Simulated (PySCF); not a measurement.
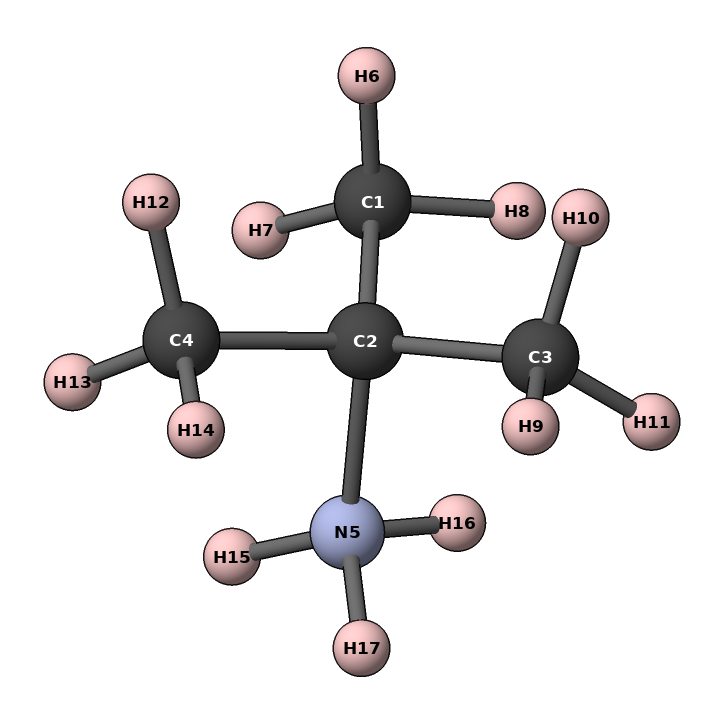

The questions are on isotropic NMR shieldings of the C atoms. State: charge +1, singlet. Geometry: a frame of a GFN2-xTB molecular-dynamics simulation, not a minimum. Method: GIAO PBE0/pcSseg-1 NMR shielding, non-relativistic, gas phase (PySCF 2.14.0).

Give the isotropic NMR shieldings of the C atoms atom by atom.

```tsv
atom	σ (ppm)
C1	152.3
C2	109.2
C3	161.6
C4	157.1
```

Cost: the PBE0/pcSseg-1 NMR shielding run behind this (17 atoms in its input) took 13 s of wall time on one thread of Intel Xeon Platinum 8375C, with a peak memory of 0.71 GiB. The host was shared with other jobs, which can slow a run.
